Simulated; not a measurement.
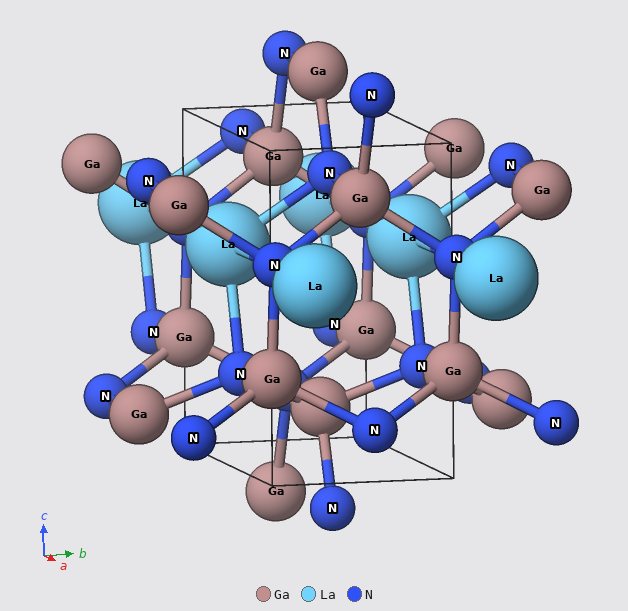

This ball-and-stick model is shown slightly off an axis. One conventional unit cell is framed, with atoms on its boundary repeated. The first bonded neighbours in the surrounding cells are also shown.

LaGa$_{3}$N$_{4}$, space group Pm (No. 6), a = 5.438 Å, b = 3.356 Å, c = 5.988 Å, α = 90.00°, β = 91.58°, γ = 90.00°. Provenance: a structure type filled with these elements by a generator (whether the compound takes this form wasn't checked). Earlier steps of the study, as a rule a relaxation of our own, may have changed the cell and positions, so they can lie some per cent off the listed ones. The program was used for an electronic-structure calculation on it.

This one geometry was computed with an electronic-structure code (DFT, plane waves, PAW) at five levels of theory: PBE, PBE with spin-orbit coupling, r2SCAN, PBE0 and HSE06. It was relaxed beforehand with r2SCAN.

**Which level gives the highest pressure at this volume, and what does that say about its equilibrium volume?**

Highest: PBE (3.9 GPa) and PBE with spin-orbit coupling (3.9 GPa), which points to the largest equilibrium volume. Lowest, with the smallest volume: PBE0 (-0.5 GPa) and HSE06 (-0.4 GPa). Levels within 0.5 GPa of each other can't be told apart.

**How does the band gap change with the level of theory?**

PBE: a gap of 0.39 eV, indirect; PBE with spin-orbit coupling: a gap of 0.39 eV, indirect; r2SCAN: a gap of 0.70 eV, indirect; HSE06: a gap of 1.49 eV, indirect; PBE0: a gap of 2.17 eV, indirect.

**Collect the results in a table.**

| level | cutoff (eV) | k-mesh of the run's cell | gap (eV) | pressure (GPa) |
| --- | --- | --- | --- | --- |
| PBE | 420 | 6×8×4 | 0.39 | 3.9 |
| PBE with spin-orbit coupling | 420 | 6×8×4 | 0.39 | 3.9 |
| r2SCAN | 500 | 6×8×4 | 0.70 | 0.0 |
| PBE0 | 420 | 4×4×4 | 2.17 | -0.5 |
| HSE06 | 420 | 4×4×4 | 1.49 | -0.4 |

Gaps are taken on the k-mesh, the band path or extra points of each run.

Cost: 5 timed runs behind this (inputs of 8 atoms) took 19 s to 3.5 min of wall time each (median 1.8 min), on 4 threads of Arm Neoverse V1. For example: PBE band structure, 19 s; r2SCAN single point, 28 s; HSE06 single point, 3.2 min; PBE0 single point, 3.5 min. Launch command: `dft run input.yaml --threads 4 --pin off --max-ram 6451MiB --backend cpu --events-out ev --progress --plain --runs-dir out`. The times give a sense of scale, and aren't a controlled comparison. The hosts were shared, so the times are rough. The program was a development build.
